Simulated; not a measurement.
# 1T-PbBrI monolayer in a perpendicular field

Aim: how the 1T-PbBrI monolayer screens a field along its normal, and what the field does to its bands. A positive field points along +c.

Program: an electronic-structure code. Level of theory: plane-wave DFT, PBE-D3(BJ), built-in PAW. Results are calculated unless marked as measured.

## (1) The starting structure

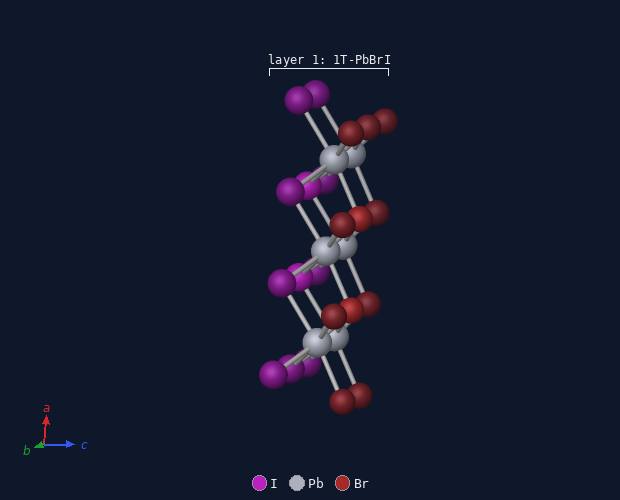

The cell as given, from the side, with the c axis across the page (iodine pink, lead light grey, bromine red). 2×1×1 cells are drawn. Some periodic images of atoms are drawn too.

The cell holds 3 atoms: 1 I, 1 Pb and 1 Br. Cell: a = 4.142 Å, b = 4.142 Å, c = 35.988 Å, α = 90.0°, β = 90.0°, γ = 120.0°. Vacuum lies along c.

Coordinates:

```cif
data_structure
_symmetry_space_group_name_H-M 'P 1'
_symmetry_Int_Tables_number 1
_cell_length_a 4.1424
_cell_length_b 4.1424
_cell_length_c 35.9879
_cell_angle_alpha 90.000
_cell_angle_beta 90.000
_cell_angle_gamma 120.000
_cell_volume 534.80
loop_
_atom_site_label
_atom_site_type_symbol
_atom_site_fract_x
_atom_site_fract_y
_atom_site_fract_z
_atom_site_occupancy
I1 I 0.66667 0.33333 0.46543 1
Pb2 Pb 0.00000 0.00000 0.50573 1
Br3 Br 0.33333 0.66667 0.53457 1
```

## (2) Relaxing the slab

The starting cell is a guess, so the in-plane lattice and the atoms are relaxed first, with the slab cut off from its images along the normal.

Input file input.yaml:

```yaml
crystal:
  lattice:
    - [4.142421, 0.0, 0.0]
    - [-2.0712105, 3.5874418192, 0.0]
    - [0.0, 0.0, 35.9878610306]
  atoms:
    - { symbol: I, position: [0.6666666667, 0.3333333333, 0.4654347194] }
    - { symbol: Pb, position: [0.0, 0.0, 0.5057339882] }
    - { symbol: Br, position: [0.3333333333, 0.6666666667, 0.5345652806] }
  periodic: [true, true, false]
kpoints:
  mp_grid: { grid: [12, 12, 1] }
hamiltonian:
  xc: pbe
  dispersion: d3bj
scf:
  occupations: { method: fermi_dirac, width: 0.05 }
  convergence: { dr2_threshold: 1.0e-09 }
relax:
  f_tol: 0.004
  max_steps: 90
  cell: {}
output:
  write_potential: true
  write_density: true
  volumetric_format: npy
```

Launch:

```console
$ dft run input.yaml --threads 2 --pin off --max-ram 3072MiB --backend cpu --events-out ev --progress --plain --runs-dir out
```

Numbers of over 12 decimals in the logs are rounded to 6 here.

The log of the run:

```text
Warning: relax.cell: scf.convergence.dr2_threshold = 1e-9 eV is looser than the 1.92373453089e-10 eV advised for a relaxation that steers and ends on the stress (1e-10 eV for each atom of the cell: 3, times the square of relax.cell.stress_2d_tol = 0.05 N/m over 12.5 Å (the atoms' height at the walk's start and 5 Å past either face), 4.004e-2 GPa, over a crystal's default 0.05). What an SCF threshold leaves in a stress goes as its square root, and in the free energy as the threshold itself, and one threshold admits the most on a small cell: [figures from the program's tests cut] Set scf.convergence.dr2_threshold to 1.92373453089e-10 eV or tighter. [rest of the remark cut]
Engine: dft, x86_64-unknown-linux-gnu
Pseudopotentials: kind: paw
Pseudopotential: I, paw, valence charge 17, recommended cutoff 420 eV (normal), I.paw
Pseudopotential: Pb, paw, valence charge 14, recommended cutoff 420 eV (normal), Pb.paw
Pseudopotential: Br, paw, valence charge 7, recommended cutoff 420 eV (normal), Br.paw
Functional definition: PBE
  parameter kappa = 0.804
  parameter beta = 0.066725
  exchange = pbe_x(kappa = kappa, mu = beta*pi^2/3)
  correlation = pbe_c(beta = beta)
Crystal: 3 atoms, lattice volume = 534.805 Å³
Basis set: ecut = 420 eV, 10309 PW (Γ), exchange–correlation on 60×60×486 points (8 copies of the dense FFT grid, shifted against one another)
Bands: 23, of which v1, the nominal top of the filled ones, is band 19 counted from 1 (18 counted from 0)
Symmetry: 6 space group operations
Space group: P3m1 (ITA 156), of the structure as read, at distance tolerance 8.1e-5 Å
k-points: 19 of 144 (time reversal used)
Non-local potential: I, projectors of the file, l = 0: 2, l = 1: 2, l = 2: 2, l = 3: 2
Non-local potential: Pb, projectors of the file, l = 0: 2, l = 1: 2, l = 2: 2, l = 3: 2
Non-local potential: Br, projectors of the file, l = 0: 2, l = 1: 2, l = 2: 2
PAW form: soft (Blöchl's): semilocal exchange-correlation on the pseudo side does not see the compensation charge
PAW one-centre angular grid: I, 590 points (default); XC on 64 Gauss nodes
PAW one-centre angular grid: Pb, 590 points (default); XC on 64 Gauss nodes
PAW one-centre angular grid: Br, 110 points (default); XC on 64 Gauss nodes
Initial density: superposition of atomic densities (neutral atoms: chi_scale 0, normalization atom), corrected by the library's trained network
Initial wavefunctions: pseudopotential atomic-orbital guess
Functional: x = pbe(κ = 0.804, μ = 0.219515), c = pbe(β = 0.066725)
SCF iter   1: F=—  HF=-22202.113160 eV  |F-HF|=—  |Δ(HF+E_count)|=         —  Δρ=9.76e-4  dr2=1.10e-2  ethr=1.77e-3  ⟨swp⟩=19.1  Hψ=4509  notcnv=0
preconditioner: auto → Resta (q_TF=auto, 1.756 Å⁻¹)  ε∞=1.3  [insulator: Δε(μ)=1.390 eV  Ē_g=14.486 eV  σ=0.050 eV  W_gap=1.00  n_scr=26 (ndim 8)  ℏωp=8.5 eV  f_vac=0.817  D(μ)=0.00/eV (n_scr^D=0)  ε∞_Penn≈1.3  vacuum switching on, ρ_ref=1.5e-2 e/Å³]
SCF iter   2: F=—  HF=-22202.115308 eV  |F-HF|=—  |Δ(HF+E_count)|=   2.15e-3  Δρ=5.11e-4  dr2=8.77e-3  ethr=2.90e-5  ⟨swp⟩=4.0  Hψ=1379  notcnv=0
SCF iter   3: F=—  HF=-22202.114845 eV  |F-HF|=—  |Δ(HF+E_count)|=   4.62e-4  Δρ=3.79e-4  dr2=3.35e-3  ethr=2.31e-5  ⟨swp⟩=3.7  Hψ=869  notcnv=0
SCF iter   4: F=—  HF=-22202.114773 eV  |F-HF|=—  |Δ(HF+E_count)|=   7.20e-5  Δρ=1.77e-4  dr2=2.31e-4  ethr=8.81e-6  ⟨swp⟩=2.7  Hψ=692  notcnv=0
SCF iter   5: F=—  HF=-22202.115058 eV  |F-HF|=—  |Δ(HF+E_count)|=   2.84e-4  Δρ=6.19e-5  dr2=2.56e-5  ethr=6.08e-7  ⟨swp⟩=3.5  Hψ=1032  notcnv=0
SCF iter   6: F=—  HF=-22202.115129 eV  |F-HF|=—  |Δ(HF+E_count)|=   7.13e-5  Δρ=1.60e-5  dr2=1.04e-6  ethr=6.75e-8  ⟨swp⟩=3.6  Hψ=989  notcnv=0
SCF iter   7: F=—  HF=-22202.115240 eV  |F-HF|=—  |Δ(HF+E_count)|=   1.11e-4  Δρ=4.03e-6  dr2=6.08e-8  ethr=2.73e-9  ⟨swp⟩=3.1  Hψ=915  notcnv=0
SCF iter   8: F=—  HF=-22202.115240 eV  |F-HF|=—  |Δ(HF+E_count)|=   6.45e-8  Δρ=1.15e-6  dr2=6.27e-9  ethr=1.60e-10  ⟨swp⟩=3.3  Hψ=1030  notcnv=0
SCF iter   9: F=-22202.115240 eV  HF=-22202.115240 eV  |F-HF|=2.79e-9  |Δ(HF+E_count)|=   1.10e-8  Δρ=2.02e-7  dr2=1.82e-10  ethr=2.63e-12  ⟨swp⟩=13.5  Hψ=3854  notcnv=0
SCF 1 converged in 9 iterations: F = -22202.115240 eV  dr2 = 1.82e-10
  greatest PAW one-centre occupation: 0.999 electrons in one spin orbital (limit 2), on the I atom at site 0 (counted from 0), in its partial waves of l = 2
relax step   1: F+E_penalty+E_count = -22202.11524014 eV  Δ(F+E_penalty+E_count) = +0.000e0 eV  max|allowed force component| = 4.967e0 eV/Å  Δτ_max = 0.0000 Å  P = +19.781 N/m  Ω = 534.805 Å³  fix = [c, alpha, beta]  reactions: c +0.000 N/m  (9 SCF iters, accepted)
Crystal: 3 atoms, lattice volume = 546.520 Å³
Basis set: ecut = 420 eV, 10531 PW (Γ), exchange–correlation on 60×60×486 points (8 copies of the dense FFT grid, shifted against one another)
Initial density: handed on by an earlier stage of this run
Initial wavefunctions: those handed on with the density
iter 1 solved again at ethr=1.01e-4 eV; its pass at ethr=3.10e-3 eV (dr2=3.84e-2 eV) is discarded
SCF iter   1: F=—  HF=-22203.887867 eV  |F-HF|=—  |Δ(HF+E_count)|=         —  Δρ=1.99e-3  dr2=3.83e-2  ethr=1.01e-4  ⟨swp⟩=3.3  Hψ=3776  notcnv=0
preconditioner: auto → Resta (q_TF=auto, 1.750 Å⁻¹)  ε∞=1.4  [insulator: Δε(μ)=1.965 eV  Ē_g=14.066 eV  σ=0.050 eV  W_gap=1.00  n_scr=38 (ndim 8)  ℏωp=8.4 eV  f_vac=0.809  D(μ)=0.00/eV (n_scr^D=0)  ε∞_Penn≈1.4  vacuum switching on, ρ_ref=1.4e-2 e/Å³]
SCF iter   2: F=—  HF=-22203.881666 eV  |F-HF|=—  |Δ(HF+E_count)|=   6.20e-3  Δρ=1.05e-3  dr2=2.02e-2  ethr=1.01e-4  ⟨swp⟩=3.9  Hψ=801  notcnv=0
SCF iter   3: F=—  HF=-22203.880453 eV  |F-HF|=—  |Δ(HF+E_count)|=   1.21e-3  Δρ=7.00e-4  dr2=1.05e-2  ethr=5.31e-5  ⟨swp⟩=4.1  Hψ=739  notcnv=0
SCF iter   4: F=—  HF=-22203.879257 eV  |F-HF|=—  |Δ(HF+E_count)|=   1.20e-3  Δρ=3.98e-4  dr2=1.35e-3  ethr=2.77e-5  ⟨swp⟩=1.3  Hψ=542  notcnv=0
SCF iter   5: F=—  HF=-22203.879273 eV  |F-HF|=—  |Δ(HF+E_count)|=   1.67e-5  Δρ=1.31e-4  dr2=6.12e-5  ethr=3.54e-6  ⟨swp⟩=2.7  Hψ=694  notcnv=0
SCF iter   6: F=—  HF=-22203.879290 eV  |F-HF|=—  |Δ(HF+E_count)|=   1.69e-5  Δρ=3.70e-5  dr2=4.79e-6  ethr=1.61e-7  ⟨swp⟩=3.1  Hψ=851  notcnv=0
SCF iter   7: F=—  HF=-22203.879294 eV  |F-HF|=—  |Δ(HF+E_count)|=   4.02e-6  Δρ=9.08e-6  dr2=1.52e-6  ethr=1.26e-8  ⟨swp⟩=3.5  Hψ=935  notcnv=0
SCF iter   8: F=—  HF=-22203.879405 eV  |F-HF|=—  |Δ(HF+E_count)|=   1.10e-4  Δρ=2.21e-6  dr2=5.25e-8  ethr=4.00e-9  ⟨swp⟩=2.2  Hψ=709  notcnv=0
SCF iter   9: F=—  HF=-22203.879405 eV  |F-HF|=—  |Δ(HF+E_count)|=   6.86e-9  Δρ=6.33e-7  dr2=1.99e-9  ethr=1.38e-10  ⟨swp⟩=3.0  Hψ=863  notcnv=0
[...]
[... from here on, the SCF cycles and remarks between the steps are left out ...]
relax step   4: F+E_penalty+E_count = -22205.36082711 eV  Δ(F+E_penalty+E_count) = -4.644e-1 eV  max|allowed force component| = 5.464e-1 eV/Å  Δτ_max = 0.1989 Å  P = +2.525 N/m  Ω = 565.198 Å³  energy of the carried Pulay correction = -7.462e-4 eV  fix = [c, alpha, beta]  reactions: c +0.000 N/m  (9 SCF iters, accepted)
relax step   5: F+E_penalty+E_count = -22205.40131374 eV  Δ(F+E_penalty+E_count) = -4.049e-2 eV  max|allowed force component| = 5.130e-1 eV/Å  Δτ_max = 0.2000 Å  P = +0.044 N/m  Ω = 578.283 Å³  energy of the carried Pulay correction = -1.055e-3 eV  fix = [c, alpha, beta]  reactions: c +0.000 N/m  (10 SCF iters, accepted)
relax step   6: F+E_penalty+E_count = -22205.45755660 eV  Δ(F+E_penalty+E_count) = -5.624e-2 eV  max|allowed force component| = 9.844e-2 eV/Å  Δτ_max = 0.1131 Å  P = +0.488 N/m  Ω = 589.439 Å³  energy of the carried Pulay correction = -1.313e-3 eV  fix = [c, alpha, beta]  reactions: c +0.000 N/m  (9 SCF iters, accepted)
relax step   7: F+E_penalty+E_count = -22205.47109795 eV  Δ(F+E_penalty+E_count) = -1.354e-2 eV  max|allowed force component| = 4.217e-2 eV/Å  Δτ_max = 0.0574 Å  P = +0.399 N/m  Ω = 604.701 Å³  energy of the carried Pulay correction = -1.657e-3 eV  fix = [c, alpha, beta]  reactions: c +0.000 N/m  (8 SCF iters, accepted)
relax step   8: F+E_penalty+E_count = -22205.47601264 eV  Δ(F+E_penalty+E_count) = -4.915e-3 eV  max|allowed force component| = 4.285e-2 eV/Å  Δτ_max = 0.0304 Å  P = +0.133 N/m  Ω = 619.363 Å³  energy of the carried Pulay correction = -1.979e-3 eV  fix = [c, alpha, beta]  reactions: c +0.000 N/m  (9 SCF iters, accepted)
relax step   9: F+E_penalty+E_count = -22205.47647064 eV  Δ(F+E_penalty+E_count) = -4.580e-4 eV  max|allowed force component| = 6.821e-3 eV/Å  Δτ_max = 0.0045 Å  P = +0.010 N/m  Ω = 622.877 Å³  energy of the carried Pulay correction = -2.055e-3 eV  fix = [c, alpha, beta]  reactions: c +0.000 N/m  (8 SCF iters, accepted)
relax step  10: F+E_penalty+E_count = -22205.47647604 eV  Δ(F+E_penalty+E_count) = -5.392e-6 eV  max|allowed force component| = 3.025e-4 eV/Å  Δτ_max = 0.0027 Å  P = +0.005 N/m  Ω = 623.643 Å³  energy of the carried Pulay correction = -2.072e-3 eV  fix = [c, alpha, beta]  reactions: c +0.000 N/m  (6 SCF iters, accepted)
Initial wavefunctions: pseudopotential atomic-orbital guess (no wavefunctions were taken with the density)
iter 1 solved again at ethr=5.02e-6 eV; its pass at ethr=3.10e-3 eV (dr2=1.91e-3 eV) is discarded
SCF iter   1: F=—  HF=-22205.449207 eV  |F-HF|=—  |Δ(HF+E_count)|=         —  Δρ=4.49e-4  dr2=4.93e-5  ethr=5.02e-6  ⟨swp⟩=3.9  Hψ=4640  notcnv=0
preconditioner: auto → Resta (q_TF=auto, 1.711 Å⁻¹)  ε∞=1.4  [insulator: Δε(μ)=2.772 eV  Ē_g=13.133 eV  σ=0.050 eV  W_gap=1.00  n_scr=60 (ndim 8)  ℏωp=7.9 eV  f_vac=0.793  D(μ)=0.00/eV (n_scr^D=0)  ε∞_Penn≈1.4  vacuum switching on, ρ_ref=1.3e-2 e/Å³]
SCF iter   2: F=—  HF=-22205.468662 eV  |F-HF|=—  |Δ(HF+E_count)|=   1.95e-2  Δρ=2.25e-4  dr2=2.17e-5  ethr=1.30e-7  ⟨swp⟩=3.7  Hψ=1029  notcnv=0
SCF iter   3: F=—  HF=-22205.475222 eV  |F-HF|=—  |Δ(HF+E_count)|=   6.56e-3  Δρ=1.11e-4  dr2=2.60e-5  ethr=5.72e-8  ⟨swp⟩=3.7  Hψ=992  notcnv=0
SCF iter   4: F=—  HF=-22205.476940 eV  |F-HF|=—  |Δ(HF+E_count)|=   1.72e-3  Δρ=6.14e-5  dr2=8.23e-6  ethr=5.72e-8  ⟨swp⟩=2.3  Hψ=670  notcnv=0
SCF iter   5: F=—  HF=-22205.477696 eV  |F-HF|=—  |Δ(HF+E_count)|=   7.56e-4  Δρ=2.74e-5  dr2=6.70e-7  ethr=2.17e-8  ⟨swp⟩=2.3  Hψ=572  notcnv=0
SCF iter   6: F=—  HF=-22205.478060 eV  |F-HF|=—  |Δ(HF+E_count)|=   3.64e-4  Δρ=7.27e-6  dr2=3.98e-8  ethr=1.76e-9  ⟨swp⟩=3.2  Hψ=754  notcnv=0
SCF iter   7: F=—  HF=-22205.478086 eV  |F-HF|=—  |Δ(HF+E_count)|=   2.60e-5  Δρ=1.30e-6  dr2=3.35e-9  ethr=1.05e-10  ⟨swp⟩=2.7  Hψ=854  notcnv=0
SCF iter   8: F=-22205.478088 eV  HF=-22205.478088 eV  |F-HF|=6.92e-8  |Δ(HF+E_count)|=   1.74e-6  Δρ=2.40e-7  dr2=2.59e-10  ethr=2.63e-12  ⟨swp⟩=19.0  Hψ=3718  notcnv=0
SCF 11 converged in 8 iterations: F = -22205.478088 eV  dr2 = 2.59e-10
relax step  11: F+E_penalty+E_count = -22205.47808767 eV  Δ(F+E_penalty+E_count) = -1.612e-3 eV  max|allowed force component| = 4.173e-4 eV/Å  Δτ_max = 0.0000 Å  P = +0.013 N/m  Ω = 623.643 Å³  fix = [c, alpha, beta]  reactions: c +0.000 N/m  stress off target by 1.27e-2 N/m on what of the cell is left free  SCF on the basis re-selected at this cell (its energy is not comparable with the rows above)  (8 SCF iters)
basis re-selected at this cell: Δ(F+E_penalty+E_count) = -1.612e-3 eV, ΔP = +0.008 N/m vs the last step (what re-selecting the basis moved, of the pressure what is left beyond the Pulay correction that the steps carried, after the strain that the cell walked since its last selection, with what the two solves' SCF thresholds leave and, on support functions, any second-order correction that the steps lacked; it is no m [...]
WARN: The output density's exchange-correlation potential varies sharply where the density is thin. Do not read a vacuum level from v_tot or v_xc, or from such a field of the output density. On a cell that repeats whose density bears no net charge and no dipole along the vacuum's axis use v_es (v_loc + v_h of the components); under efield.dipole_correction with no amplitude use v_es + v_field, which holds any externa [...]
SCF converged after 8 iterations
Free energy (F): -22205.478088 eV
Harris-Foulkes:  -22205.478088 eV  (|F-HF|=6.92e-8)
Internal energy: -22205.478088 eV  (E = F + TS)
E sigma→0 (E₀):  -22205.478088 eV
Fermi energy:    -5.199086 eV
--- Per-component energies (eV) ---
  E_band       = -922.615614
  E_kinetic    = 607.416149
  E_local      = -58652.135693  (includes V_loc(G=0)·N_el)
  E_nonlocal   = 329.264456
  E_hartree    = 28957.006198
  E_xc         = -612.982262
  E_vxc        = -363.759250  (∫ρ·V_xc dr)
  E_paw        = -17465.331437  (= ΣΔE_a)
  E_vpaw       = -757.414644  (= ΣTr[D̂ρ^β])
  E_aug_tail   = 0.000036  (compensation charges beyond the density's cutoff)
  E_ewald      = 24631.869864
  E_disp       = -0.585398  (pairwise vdW)
  E_smearing   = -0.000000  (= −TS)
  E_closure    = 0.000000  (closes the sum)
  Σ components = -22205.478088   (vs F -22205.478088, Δ=0.00e0)
--- Forces (eV/Å), atoms counted from 1 ---
  atom   1  I      0.00000000    -0.00000000     0.00033406
  atom   2  Pb     0.00000000    -0.00000000     0.00008112
  atom   3  Br     0.00000000     0.00000000    -0.00041834
  max |Σ_I F_I| component: 3.15e-6 eV/Å
--- 2D stress c σ (N/m, compression-positive) ---
        0.012743       0.000000      -0.000000
        0.000000       0.012743      -0.000000
       -0.000000      -0.000000       0.000000
  P = ½ c Tr σ = 0.0127 N/m
--- Band table (eV; the first three rows and the last of 19) ---
  k-point 0: bands = [... 15 lower, -7.7656, -7.0297, -6.9789, -6.9789, -3.8993, -2.7011, -2.7011, -0.6748]
  k-point 1: bands = [... 15 lower, -7.7580, -7.2683, -7.0041, -6.8157, -3.7014, -2.7879, -2.6397, -0.5495]
  k-point 2: bands = [... 15 lower, -7.8241, -7.5737, -7.0687, -6.6936, -3.4301, -2.7168, -2.4908, -0.3462]
  k-point 18: bands = [... 15 lower, -8.8012, -7.6646, -7.5096, -6.7587, -2.6354, -2.2923, -1.8349, 1.0793]
--- Relaxed structure (10 steps of the walk, 10 accepted, 1 SCFs on fresh bases) ---
  F+E_penalty+E_count = -22205.47808767 eV   max|allowed force component| = 4.173e-4 eV/Å   (the final SCF, on the basis selected at the relaxed cell)
  cell:  # Å, volume = 623.6426 Å³
    - [4.473264, 0.0, 0]
    - [-2.236632, 3.873961, 0]
    - [0, 0, 35.9878610306]
  atoms:
    - { symbol: I, position: [0.666667, 0.333333, 0.450402] }
    - { symbol: Pb, position: [-5.768555607863079e-19, 0, 0.504837] }
    - { symbol: Br, position: [0.333333, 0.666667, 0.550495] }
```

It took 48 s on 2 threads of AMD EPYC 9R45, shared host; peak memory 0.91 GiB; 94 s of CPU time.

Step by step:

```
step  energy less that of the first step (eV)  largest force component (eV/Å)  volume (Å³)
   1                                   0.0000                          4.9665       534.80
   2                                  -1.7642                          3.1616       546.52
   3                                  -2.7812                          1.7472       556.08
   4                                  -3.2456                          0.5464       565.20
   5                                  -3.2861                          0.5130       578.28
   6                                  -3.3423                          0.0984       589.44
   7                                  -3.3559                          0.0422       604.70
   8                                  -3.3608                          0.0429       619.36
   9                                  -3.3612                          0.0068       622.88
  10                                  -3.3612                          0.0003       623.64
 11*                                  -3.3628                          0.0004       623.64
```

Relaxation steps marked * repeat the geometry before them on a plane-wave basis chosen anew for their cell, so energy and pressure can jump there.

The run keeps the 6 symmetry operations that it works with, so distortions that break them were not tested.

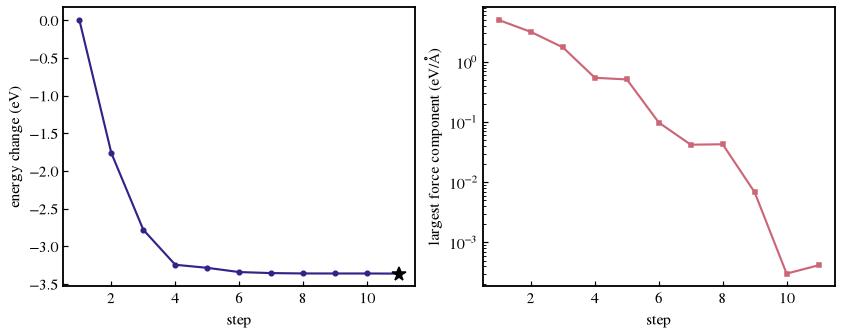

Energy and largest force along the relaxation. Stars mark steps on a basis chosen anew.

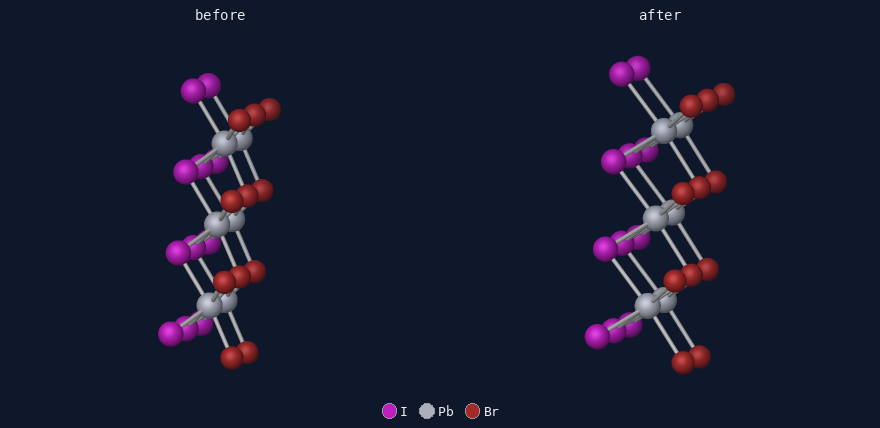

Before and after, at one scale.

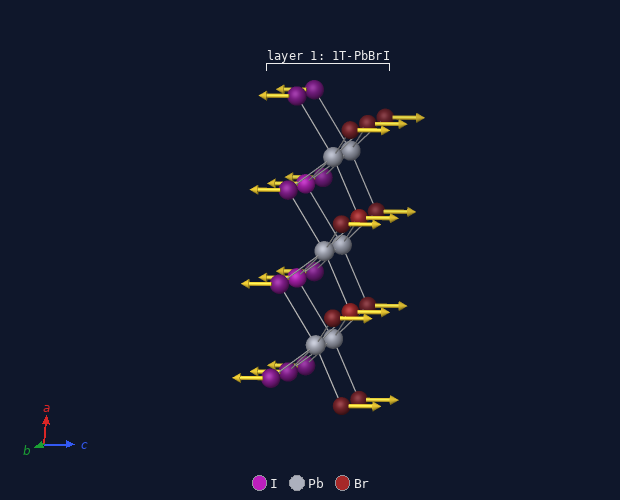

Displacements in the relaxation, exaggerated, measured against the changing cell; the longest in the cell stands for 0.57 Å. 2×1×1 cells are drawn. Some periodic images of atoms are drawn too.

```
cell as run  before  after  change
      a (Å)   4.142  4.473  +8.0 %
      b (Å)   4.142  4.473  +8.0 %
```

The atoms that moved most (Å, along periodic axes as changes of fractional coordinates times the final cell, across vacuum about the mean position):

```
atom     dx     dy      dz  length
 Br3  0.000  0.000   0.573   0.573
  I1  0.000  0.000  -0.541   0.541
 Pb2  0.000  0.000  -0.032   0.032
```

The relaxed structure:

```
I Pb Br
1.0
     4.47326    0.00000    0.00000
    -2.23663    3.87396    0.00000
     0.00000    0.00000   35.98786
I Pb Br
1 1 1
Direct
  0.66667 0.33333 0.45040
  0.00000 0.00000 0.50484
  0.33333 0.66667 0.55049
```

Numbers from this step:

| Quantity | Value |
| --- | --- |
| gap on the k-mesh | 2.773 eV |

The lattice constant a goes from 4.142 to 4.473 Å.

(Continued in part 2 of 2.)

[Logs are printed without paths, hosts, clocks, repeated set-up lines and the standing remarks that a program may print on its own settings, such as how far it seeks lower states.]

[Hosts, paths, dates, database ids (printed as entryN), source tags and the programs' standing remarks are cut or masked in the printed files.]

[Maps of the electrostatic potential energy from the program leave out the sawtooth potential of an applied field or a dipole correction, so their vacuum need not be flat; planar profiles and work functions include it.]
